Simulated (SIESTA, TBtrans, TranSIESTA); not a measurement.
# Transport through Pb(111) with the stacking steps - -, part 2 of 3

Which level of theory is enough for the transmission of Pb(111) with the stacking steps - -? The current runs along the third cell vector; the first and last atoms are layers of the leads.

SIESTA 5.4.2, TranSIESTA 5.4.2 and TBtrans 5.4.2; PBE, numerical atomic orbitals (DZP), PseudoDojo norm-conserving files converted to PSML; other levels are named step by step (the session's first sound run).

So far. Step 2 (One principal layer of the lead): SIESTA lists orbital radii in bohr. The longest on the lead's atoms, 7.64 bohr, is 4.04 Å, so two such orbitals overlap up to 8.09 Å; the nearest atoms of layers two apart are 11.80 Å apart. The projectors of the pseudopotentials let the Hamiltonian reach a little farther than the overlap. Step 3 (The junction at zero bias, case PBE, DZP): The open region is not held to a fixed charge; it ends 4.5e-4 electron over neutrality, which is small.

**4. T(E) at 0 V, case PBE, DZP**

This step: PBE, numerical atomic orbitals (DZP), PseudoDojo norm-conserving files converted to PSML; open system by non-equilibrium Green functions (TBtrans 5.4.2).

With the Hamiltonian fixed, the transmission follows on an energy grid along the real axis; no further self-consistency is needed.

Input file TBT.fdf:

```
TS.Voltage 0 eV
%block TBT.k
  14 0 0 0.0
  0 14 0 0.0
  0 0 1 0.0
%endblock TBT.k
%block TBT.Contour.line
  from -1.02 eV to 1.02 eV
  delta 0.04 eV
  method mid-rule
%endblock TBT.Contour.line
TBT.T.Bulk true
TBT.DOS.Gf true
TBT.T.Eig 0
TBT.Elecs.Eta 0.0001 eV
%include DEV.fdf
```

Command:

```bash
$ OMP_NUM_THREADS=1 mpirun -n 4 tbtrans TBT.fdf > dzp.tbt0.out
```

Output:

```text
[set-up: chosen lines alone; mixer, timer, moment and ruler lines and repeats of a warning are left out throughout]
                           *  WELCOME TO TBtrans  *
reinit: Reading from file TBT.fdf
reinit: System Label: DEV
tbt: Number of transport k-points = 100
tbt: Electronic temperature (reference)             =  300.0000 K
tbt: No applied bias
tbt:           >> Electrodes <<
tbt: >> Left
tbt:   Chemical shift                               =    0.000000 eV
tbt:   Electronic temperature                       =  300.000000 K
tbt:   Electrode self-energy imaginary Eta          =  0.1000E-03 eV
tbt: >> Right
tbt:   Chemical shift                               =    0.000000 eV
tbt:   Electronic temperature                       =  300.000000 K
tbt:   Electrode self-energy imaginary Eta          =  0.1000E-03 eV
ts:              >> TBtrans contour <<
 Left principal cell is perfect!
 Right principal cell is perfect!
Region (10): [A]-device
  [ 4 -- 13 ]
  [ 1 -- 3 ]
  [ 4 -- 5 ]
  [ 14 -- 16 ]
  [ 12 -- 13 ]
Region (6): [TRI] device region
tbt: [memory] sum of electrode and sparse: 5.857 MB
tbt: Estimated file size of DEV.TBT.nc: 5.669 MB
[...]
Currents (ensure entire Fermi function window):
Left -> Right, V [V] / I [A]:  0.00000     V /  0.00000     A
Left -> Right, V [V] / P [W]:  0.00000     V /  0.00000     W
```

The job ended after 30 s (4 MPI ranks of Intel Xeon Platinum 8559C (Emerald Rapids), shared host; peak memory 0.2 GiB).

This step gave:

```
transmission at the Fermi level : 1.081
open channels of the lead       : 1.229
conductance                     : 1.105 G₀
conductance per area            : 7.82e14 S/m²
```

One spin. Table of transmission by energy, zero at the Fermi level:

| energy (eV) | transmission |
| --- | --- |
| -1.000 | 0.961 |
| -0.920 | 0.972 |
| -0.840 | 0.948 |
| -0.680 | 1.03 |
| -0.640 | 1.05 |
| -0.520 | 1.14 |
| -0.480 | 1.14 |
| -0.400 | 1.07 |
| -0.240 | 1.02 |
| -0.080 | 1.09 |
| 0.000 | 1.08 |
| 0.080 | 1.15 |
| 0.240 | 1.16 |
| 0.400 | 1.20 |
| 0.520 | 1.23 |
| 0.680 | 1.09 |
| 0.840 | 1.17 |
| 1.000 | 1.26 |

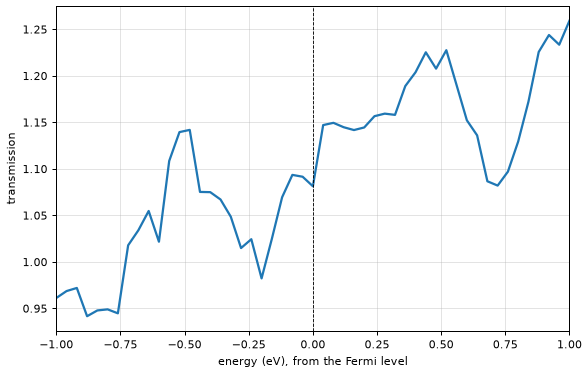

Transmission, plotted against energy.

At the mean Fermi level; k in fractions of b1, b2. Transmission by k, the first 40 of 100 rows:

| k1 | k2 | weight | t |
| --- | --- | --- | --- |
| -0.4286 | -4.38e-18 | 0.0102 | 0.9965 |
| -0.3571 | 3.06e-17 | 0.0102 | 1.89 |
| -0.2857 | -3.45e-18 | 0.0102 | 1.978 |
| -0.2143 | -2.19e-18 | 0.0102 | 0.9924 |
| -0.1429 | -1.73e-18 | 0.0102 | 0.9999 |
| -0.07143 | -8.63e-19 | 0.0102 | 0.9999 |
| 0 | 0 | 0.005102 | 0.9999 |
| 0.5 | -2.40e-18 | 0.005102 | 1.63e-10 |
| -0.4286 | 0.07143 | 0.0102 | 0.9777 |
| -0.3571 | 0.07143 | 0.0102 | 0.9995 |
| -0.2857 | 0.07143 | 0.0102 | 1.98 |
| -0.2143 | 0.07143 | 0.0102 | 0.2825 |
| -0.1429 | 0.07143 | 0.0102 | 0.9996 |
| -0.07143 | 0.07143 | 0.0102 | 0.9999 |
| 0 | 0.07143 | 0.0102 | 0.9999 |
| 0.07143 | 0.07143 | 0.0102 | 0.9999 |
| 0.1429 | 0.07143 | 0.0102 | 0.9999 |
| 0.2143 | 0.07143 | 0.0102 | 0.9996 |
| 0.2857 | 0.07143 | 0.0102 | 0.2824 |
| 0.3571 | 0.07143 | 0.0102 | 1.98 |
| 0.4286 | 0.07143 | 0.0102 | 0.9995 |
| 0.5 | 0.07143 | 0.0102 | 0.9778 |
| -0.4286 | 0.1429 | 0.0102 | 9.64e-10 |
| -0.3571 | 0.1429 | 0.0102 | 0.9891 |
| -0.2857 | 0.1429 | 0.0102 | 0.9988 |
| -0.2143 | 0.1429 | 0.0102 | 1.964 |
| -0.1429 | 0.1429 | 0.0102 | 0.9878 |
| -0.07143 | 0.1429 | 0.0102 | 0.9996 |
| 0 | 0.1429 | 0.0102 | 0.9999 |
| 0.07143 | 0.1429 | 0.0102 | 0.9999 |
| 0.1429 | 0.1429 | 0.0102 | 0.9999 |
| 0.2143 | 0.1429 | 0.0102 | 0.9996 |
| 0.2857 | 0.1429 | 0.0102 | 0.9878 |
| 0.3571 | 0.1429 | 0.0102 | 1.964 |
| 0.4286 | 0.1429 | 0.0102 | 0.9988 |
| 0.5 | 0.1429 | 0.0102 | 0.9891 |
| -0.4286 | 0.2143 | 0.0102 | 1.121 |
| -0.3571 | 0.2143 | 0.0102 | 1.121 |
| -0.2857 | 0.2143 | 0.0102 | 0.5265 |
| -0.2143 | 0.2143 | 0.0102 | 0.9994 |

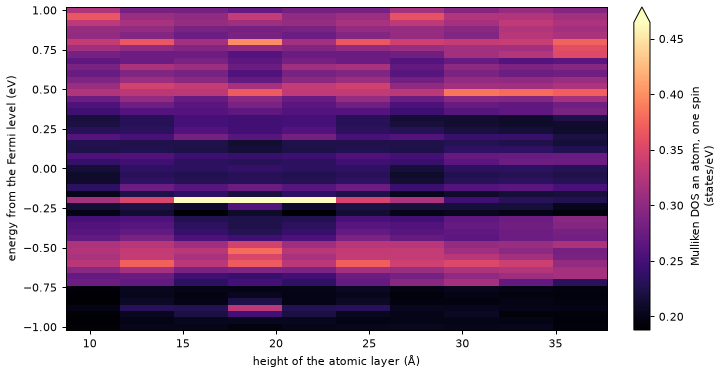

Mulliken DOS an atom, one spin over height of the atomic layer and energy from the Fermi level.

One spin. Table of open channels of the lead by energy, zero at the Fermi level:

| energy (eV) | open channels of the lead |
| --- | --- |
| -1.000 | 1.05 |
| -0.800 | 1.05 |
| -0.600 | 1.23 |
| -0.400 | 1.26 |
| -0.200 | 1.17 |
| 0.000 | 1.23 |
| 0.200 | 1.26 |
| 0.400 | 1.35 |
| 0.600 | 1.38 |
| 0.800 | 1.41 |
| 1.000 | 1.54 |

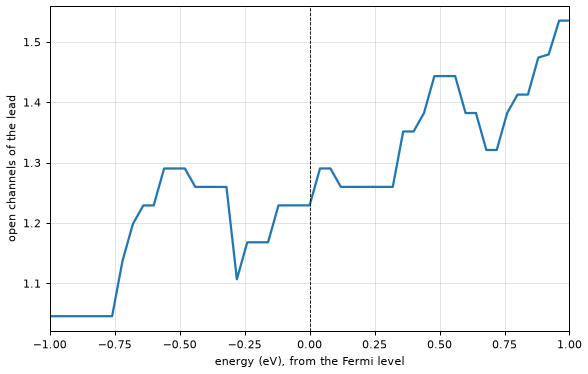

Open channels of the lead against energy.

One spin; device region. The density of states, device by energy, zero at the Fermi level; read off at these points:

| energy (eV) | density of states, device (states/eV) |
| --- | --- |
| -1.000 | 1.99 |
| -0.840 | 2.01 |
| -0.680 | 2.76 |
| -0.600 | 3.44 |
| -0.520 | 3.26 |
| -0.400 | 2.60 |
| -0.240 | 2.20 |
| -0.200 | 3.84 |
| -0.080 | 2.28 |
| 0.000 | 2.31 |
| 0.080 | 2.56 |
| 0.240 | 2.34 |
| 0.400 | 2.70 |
| 0.480 | 3.48 |
| 0.520 | 3.23 |
| 0.680 | 2.71 |
| 0.800 | 3.48 |
| 0.840 | 2.97 |
| 0.960 | 3.24 |
| 1.000 | 2.93 |

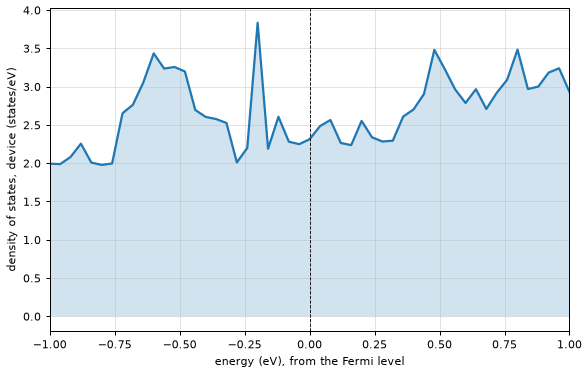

Density of states, device against energy.

The conductance is 1.11 G0. By hand: With G0 = 2e²/h = 77.48 µS, G = 1.11 × 77.48 µS = 85.6 µS, a resistance of 11.7 kΩ a cell. Per area that is a resistance of 0.00128 Ω µm², or 0.146 fΩ m² once the contact resistance of the lead's 1.248 channels (thermal mean) is taken off.

**5. The junction at zero bias, case basis TZP, energy shift 0.002 Ry**

This step: PBE, numerical atomic orbitals (TZP), PseudoDojo norm-conserving files converted to PSML; open system by non-equilibrium Green functions (TranSIESTA 5.4.2).

Changed here: basis TZP, energy shift 0.002 Ry. A smaller basis is cheaper as a rule and a larger one more complete; the conductance shows what that is worth. The electrode was run again at this level first.

Input file DEV.fdf:

```
SystemLabel DEV
NumberOfAtoms 16
NumberOfSpecies 1
%block ChemicalSpeciesLabel
  1 82 Pb
%endblock ChemicalSpeciesLabel
LatticeConstant 1.0 Ang
%block LatticeVectors
  3.556747 0.000000 0.000000
  1.778374 3.080233 0.000000
  0.000000 0.000000 46.465150
%endblock LatticeVectors
AtomicCoordinatesFormat Ang
%block AtomicCoordinatesAndAtomicSpecies
  0.000000 0.000000 1.452036 1
  1.778374 1.026744 4.356108 1
  3.556747 2.053489 7.260180 1
  0.000000 0.000000 10.164251 1
  1.778374 1.026744 13.068323 1
  3.556747 2.053489 15.972395 1
  1.778374 1.026744 18.876467 1
  0.000000 0.000000 21.780539 1
  1.778374 1.026744 24.684611 1
  3.556747 2.053489 27.588683 1
  0.000000 0.000000 30.492754 1
  1.778374 1.026744 33.396826 1
  3.556747 2.053489 36.300898 1
  0.000000 0.000000 39.204970 1
  1.778374 1.026744 42.109042 1
  3.556747 2.053489 45.013114 1
%endblock AtomicCoordinatesAndAtomicSpecies
XC.Functional GGA
XC.Authors PBE
PAO.BasisSize TZP
PAO.EnergyShift 0.002 Ry
PAO.SplitNorm 0.15
Mesh.Cutoff 250 Ry
ElectronicTemperature 300 K
Spin non-polarized
MaxSCFIterations 200
SCF.MustConverge true
SCF.DM.Tolerance 0.002
SCF.H.Tolerance 0.03 eV
TS.SCF.DM.Tolerance 0.0001
TS.SCF.H.Tolerance 2.205e-04 Ry
SCF.Mixer.Method Pulay
SCF.Mixer.Weight 0.05
SCF.Mixer.History 10
WriteMullikenPop 1
%block kgrid.MonkhorstPack
  8 0 0 0.0
  0 8 0 0.0
  0 0 2 0.0
%endblock kgrid.MonkhorstPack
%block TS.Elecs
  Left
  Right
%endblock TS.Elecs
%block TS.Elec.Left
  HS ELEC.TSHS
  chemical-potential Left
  semi-inf-direction -A3
  electrode-position 1
  bulk true
  Eta 0.0001 eV
  Out-of-core true
  tbt.Out-of-core false
%endblock TS.Elec.Left
%block TS.Elec.Right
  HS ELEC.TSHS
  chemical-potential Right
  semi-inf-direction +A3
  electrode-position end -1
  bulk true
  Eta 0.0001 eV
  Out-of-core true
  tbt.Out-of-core false
%endblock TS.Elec.Right
%block TS.ChemPots
  Left
  Right
%endblock TS.ChemPots
%block TS.ChemPot.Left
  mu V/2
  contour.eq
    begin
      C-Left
      T-Left
    end
%endblock TS.ChemPot.Left
%block TS.Contour.C-Left
  part circle
  from -40.0 eV + V/2 to -10 kT + V/2
  points 25
  method g-legendre
%endblock TS.Contour.C-Left
%block TS.Contour.T-Left
  part tail
  from prev to inf
  points 10
  method g-fermi
%endblock TS.Contour.T-Left
%block TS.ChemPot.Right
  mu -V/2
  contour.eq
    begin
      C-Right
      T-Right
    end
%endblock TS.ChemPot.Right
%block TS.Contour.C-Right
  part circle
  from -40.0 eV - V/2 to -10 kT - V/2
  points 25
  method g-legendre
%endblock TS.Contour.C-Right
%block TS.Contour.T-Right
  part tail
  from prev to inf
  points 10
  method g-fermi
%endblock TS.Contour.T-Right
TS.Elecs.Neglect.Principal true
TS.Contours.Eq.Pole 2.5 eV
%block TS.Contours.nEq
  neq
%endblock TS.Contours.nEq
%block TS.Contour.nEq.neq
  part line
  from -|V|/2 - 5 kT to |V|/2 + 5 kT
  delta 0.02 eV
  method mid-rule
%endblock TS.Contour.nEq.neq
Diag.ParallelOverK true
SaveElectrostaticPotential true
DM.UseSaveDM true
SolutionMethod transiesta
TS.Voltage 0 eV
TS.SCF.dQ.Converge false
TS.Contours.nEq.Eta 0.005 eV
```

Command:

```bash
$ OMP_NUM_THREADS=1 mpirun -n 4 siesta DEV.fdf > long.scf0.out
```

Output:

```text
[...]
initatomlists: Number of atoms, orbitals, and projectors:     16   352   288
siesta: k-grid: Number of k-points = 77
ts: Voltage                                         =    0.0000 Volts
Attempting to read DM, EDM from TSDE file... Failed...
Attempting to read DM from file... Failed...
InitMesh: MESH = 30 x 30 x 450 = 405000
[...]
iscf     Eharris(eV)        E_KS(eV)     FreeEng(eV)     dDmax    Ef(eV) dHmax(eV)
[...]
ts-scf:   17   -33914.577640   -33914.580174   -33914.580174  0.000162 -4.469398  0.006402
[...]
ts-scf:   19   -33914.579800   -33914.580031   -33914.580031  0.000034 -4.469398  0.005888
ts-q:   139.560    41.563     0.437    41.565     0.438 -0.878E-03
ts-scf:   20   -33914.580670   -33914.580348   -33914.580348  0.000050 -4.469398  0.000614
[...]
SCF Convergence by DM+H criterion
max |DM_out - DM_in|         :     0.0000502436
max |H_out - H_in|      (eV) :     0.0006137182
     Q(TS) - Q(dev)          :    -0.0008780204
SCF cycle converged after 20 iterations
Total charge                  [Q]  :    223.99912
Excess charge                [dQ]  : -8.78020E-04
siesta:         Total =  -30640.212062
siesta:         Fermi =      -4.469398
Job completed
```

Run time: 5.4 min. Hardware: 4 MPI ranks; peak memory 1.6 GiB.

The open region is not held to a fixed charge; it ends 8.8e-4 electron under neutrality, which is small.

**6. Transmission at zero bias, case basis TZP, energy shift 0.002 Ry**

This step: PBE, numerical atomic orbitals (TZP), PseudoDojo norm-conserving files converted to PSML; open system by non-equilibrium Green functions (TBtrans 5.4.2).

TBT.fdf is that of step 4.

Command:

```bash
$ OMP_NUM_THREADS=1 mpirun -n 4 tbtrans TBT.fdf > long.tbt0.out
```

Output:

```text
[set-up: chosen lines alone; mixer, timer, moment and ruler lines and repeats of a warning are left out throughout]
                           *  WELCOME TO TBtrans  *
reinit: Reading from file TBT.fdf
reinit: System Label: DEV
tbt: Number of transport k-points = 100
tbt: Electronic temperature (reference)             =  300.0000 K
tbt: No applied bias
tbt:           >> Electrodes <<
tbt: >> Left
tbt:   Chemical shift                               =    0.000000 eV
tbt:   Electronic temperature                       =  300.000000 K
[...]
Overlap          :  S(64,11372)|@R=2 =   0.00
 Right principal cell is extending out with 384 elements:
    Atom 1 connects with atom 3
    Orbital 20 connects with orbital 64
    Hamiltonian value: |H(20,21382)|@R=-2 =  0.930E-15 eV
    Overlap          :  S(20,21382)|@R=-2 =   0.00
Region (10): [A]-device
  [ 4 -- 13 ]
  [ 1 -- 3 ]
  [ 4 -- 7 ]
  [ 14 -- 16 ]
  [ 10 -- 13 ]
Region (3): [TRI] device region
tbt: [memory] sum of electrode and sparse: 22.147 MB
tbt: Estimated file size of DEV.TBT.nc: 6.916 MB
[...]
Currents (ensure entire Fermi function window):
Left -> Right, V [V] / I [A]:  0.00000     V /  0.00000     A
Left -> Right, V [V] / P [W]:  0.00000     V /  0.00000     W
```

It took 59 s on 4 MPI ranks; peak memory 0.27 GiB.

One spin. The transmission by energy, zero at the Fermi level:

| energy (eV) | transmission |
| --- | --- |
| -1.000 | 0.957 |
| -0.920 | 0.972 |
| -0.880 | 0.950 |
| -0.760 | 0.945 |
| -0.640 | 1.04 |
| -0.520 | 1.13 |
| -0.480 | 1.14 |
| -0.400 | 1.07 |
| -0.280 | 1.01 |
| -0.160 | 1.02 |
| -0.040 | 1.09 |
| 0.000 | 1.08 |
| 0.040 | 1.13 |
| 0.160 | 1.14 |
| 0.280 | 1.15 |
| 0.400 | 1.20 |
| 0.480 | 1.22 |
| 0.520 | 1.21 |
| 0.640 | 1.11 |
| 0.760 | 1.09 |
| 0.880 | 1.22 |
| 1.000 | 1.26 |

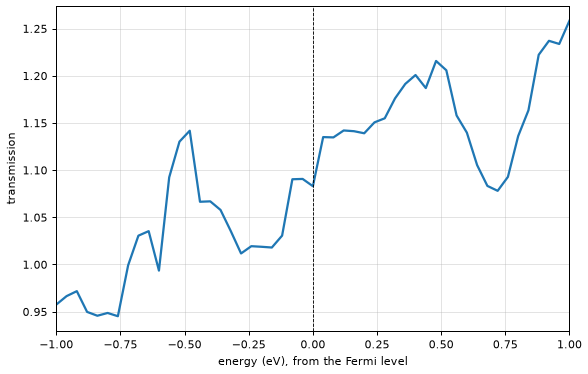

Transmission, plotted against energy.

The conductance is 1.10 G0, within 0.5 % of that of the case PBE, DZP. Per area that is a resistance of 0.00128 Ω µm², or 0.148 fΩ m² once the contact resistance of the lead's 1.245 channels (thermal mean) is taken off.

**7. The junction at zero bias, case basis DZ**

This step: PBE, numerical atomic orbitals (DZ), PseudoDojo norm-conserving files converted to PSML; open system by non-equilibrium Green functions (TranSIESTA 5.4.2).

Changed here: basis DZ. A smaller basis is cheaper as a rule and a larger one more complete; the conductance shows what that is worth. The electrode was run again at this level first.

Edit DEV.fdf of step 5 so:

```diff
@@ -33,4 +33,4 @@
 XC.Authors PBE
-PAO.BasisSize TZP
-PAO.EnergyShift 0.002 Ry
+PAO.BasisSize DZ
+PAO.EnergyShift 0.01 Ry
 PAO.SplitNorm 0.15
```

Command:

```bash
$ OMP_NUM_THREADS=1 mpirun -n 4 siesta DEV.fdf > dz.scf0.out
```

Output:

```text
[...]
initatomlists: Number of atoms, orbitals, and projectors:     16   208   288
siesta: k-grid: Number of k-points = 77
ts: Voltage                                         =    0.0000 Volts
Attempting to read DM, EDM from TSDE file... Failed...
Attempting to read DM from file... Failed...
InitMesh: MESH = 30 x 30 x 450 = 405000
[...]
iscf     Eharris(eV)        E_KS(eV)     FreeEng(eV)     dDmax    Ef(eV) dHmax(eV)
[...]
ts-scf:    9   -33928.616346   -33928.618647   -33928.618647  0.000204 -3.434609  0.006377
[...]
ts-scf:   11   -33928.618257   -33928.618161   -33928.618161  0.000107 -3.434609  0.005171
ts-q:   139.705    41.709     0.288    41.707     0.296  0.500E-03
ts-scf:   12   -33928.618242   -33928.618195   -33928.618195  0.000017 -3.434609  0.001030
[...]
SCF Convergence by DM+H criterion
max |DM_out - DM_in|         :     0.0000168662
max |H_out - H_in|      (eV) :     0.0010302595
     Q(TS) - Q(dev)          :     0.0005004077
SCF cycle converged after 12 iterations
Total charge                  [Q]  :    224.00050
Excess charge                [dQ]  :  5.00408E-04
siesta:         Total =  -30622.467781
siesta:         Fermi =      -3.434609
Job completed
```

Wall time 35 s (4 MPI ranks); peak memory 0.81 GiB.

The open region is not held to a fixed charge; it ends 5.0e-4 electron over neutrality, which is small.

**8. Transmission at zero bias, case basis DZ**

This step: PBE, numerical atomic orbitals (DZ), PseudoDojo norm-conserving files converted to PSML; open system by non-equilibrium Green functions (TBtrans 5.4.2).

TBT.fdf is that of step 6.

Command:

```bash
$ OMP_NUM_THREADS=1 mpirun -n 4 tbtrans TBT.fdf > dz.tbt0.out
```

Output:

```text
[set-up: chosen lines alone; mixer, timer, moment and ruler lines and repeats of a warning are left out throughout]
                           *  WELCOME TO TBtrans  *
reinit: Reading from file TBT.fdf
reinit: System Label: DEV
tbt: Number of transport k-points = 100
tbt: Electronic temperature (reference)             =  300.0000 K
tbt: No applied bias
tbt:           >> Electrodes <<
tbt: >> Left
tbt:   Chemical shift                               =    0.000000 eV
tbt:   Electronic temperature                       =  300.000000 K
[...]
tbt:   Electronic temperature                       =  300.000000 K
tbt:   Electrode self-energy imaginary Eta          =  0.1000E-03 eV
ts:              >> TBtrans contour <<
 Left principal cell is perfect!
 Right principal cell is perfect!
Region (10): [A]-device
  [ 4 -- 13 ]
  [ 1 -- 3 ]
  [ 4 -- 5 ]
  [ 14 -- 16 ]
  [ 12 -- 13 ]
Region (6): [TRI] device region
tbt: [memory] sum of electrode and sparse: 2.248 MB
tbt: Estimated file size of DEV.TBT.nc: 4.112 MB
[...]
Currents (ensure entire Fermi function window):
Left -> Right, V [V] / I [A]:  0.00000     V /  0.00000     A
Left -> Right, V [V] / P [W]:  0.00000     V /  0.00000     W
```

It took 14 s on 4 MPI ranks; peak memory 0.21 GiB.

One spin. The transmission by energy, zero at the Fermi level:

| energy (eV) | transmission |
| --- | --- |
| -1.000 | 0.969 |
| -0.880 | 0.949 |
| -0.760 | 0.993 |
| -0.640 | 1.05 |
| -0.520 | 1.15 |
| -0.400 | 1.08 |
| -0.280 | 1.03 |
| -0.160 | 1.03 |
| -0.040 | 1.09 |
| 0.000 | 1.10 |
| 0.040 | 1.16 |
| 0.160 | 1.17 |
| 0.280 | 1.16 |
| 0.400 | 1.21 |
| 0.480 | 1.27 |
| 0.520 | 1.22 |
| 0.640 | 1.15 |
| 0.760 | 1.08 |
| 0.880 | 1.20 |
| 1.000 | 1.25 |

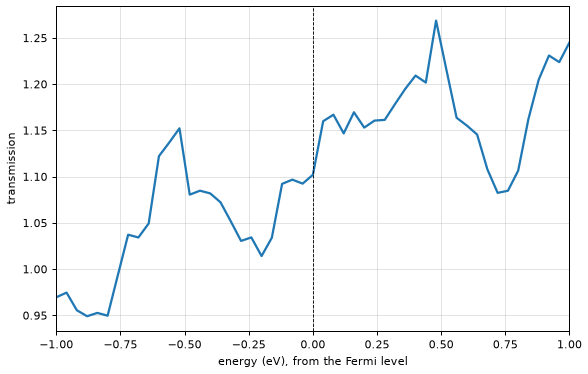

Transmission against energy.

The conductance is 1.12 G0, 1.1 % over that of the case PBE, DZP. Per area that is a resistance of 0.00126 Ω µm², or 0.151 fΩ m² once the contact resistance of the lead's 1.270 channels (thermal mean) is taken off.

**9. Self-consistent junction, 0 V, case periodic cell**

This step: PBE, numerical atomic orbitals (DZP), PseudoDojo norm-conserving files converted to PSML; periodic run of the junction (SIESTA 5.4.2).

Changed here: periodic cell. A periodic run needs no contour and no self-energies in its cycle; at zero bias it agrees with the open one where the leads screen well.

Edit DEV.fdf of step 7 so:

```diff
@@ -33,3 +33,3 @@
 XC.Authors PBE
-PAO.BasisSize DZ
+PAO.BasisSize DZP
 PAO.EnergyShift 0.01 Ry
@@ -41,6 +41,4 @@
 SCF.MustConverge true
-SCF.DM.Tolerance 0.002
-SCF.H.Tolerance 0.03 eV
-TS.SCF.DM.Tolerance 0.0001
-TS.SCF.H.Tolerance 2.205e-04 Ry
+SCF.DM.Tolerance 0.0001
+SCF.H.Tolerance 0.001 eV
 SCF.Mixer.Method Pulay
@@ -136,5 +134,3 @@
 DM.UseSaveDM true
-SolutionMethod transiesta
-TS.Voltage 0 eV
-TS.SCF.dQ.Converge false
-TS.Contours.nEq.Eta 0.005 eV
+SolutionMethod diagon
+TS.HS.Save true
```

Command:

```bash
$ OMP_NUM_THREADS=1 mpirun -n 4 siesta DEV.fdf > periodic.scf0.out
```

Output:

```text
[...]
initatomlists: Number of atoms, orbitals, and projectors:     16   288   288
siesta: k-grid: Number of k-points = 77
Attempting to read DM from file... Failed...
InitMesh: MESH = 30 x 30 x 450 = 405000
[...]
iscf     Eharris(eV)        E_KS(eV)     FreeEng(eV)     dDmax    Ef(eV) dHmax(eV)
[...]
scf:   13   -30630.286765   -30630.286766   -30630.305760  0.000063 -3.204878  0.002761
   scf:   14   -30630.286762   -30630.286764   -30630.305761  0.000051 -3.205087  0.002603
   scf:   15   -30630.286760   -30630.286762   -30630.305762  0.000069 -3.205200  0.003308
   scf:   16   -30630.286755   -30630.286759   -30630.305763  0.000060 -3.205571  0.000840
[...]
SCF Convergence by DM+H criterion
max |DM_out - DM_in|         :     0.0000599001
max |H_out - H_in|      (eV) :     0.0008402608
SCF cycle converged after 16 iterations
siesta:         Total =  -30630.286759
siesta:         Fermi =      -3.205571
Job completed
```

Run time: 51 s. Hardware: 4 MPI ranks; peak memory 1 GiB.

Counted from each run's Fermi level, the end layer's on-site energies lie 0.013 eV from those of the bulk electrode, a small step on average.

[end of part 2 of 3]

[Logs are printed without paths, hosts, clocks, repeated set-up lines and the standing remarks that a program may print on its own settings, such as how far it seeks lower states.]

[Hosts, paths, dates, database ids (printed as entryN), source tags and the programs' standing remarks are cut or masked in the printed files.]

[The hand estimate by Mott's formula is printed only where it lies within 25 % of the full integral.]
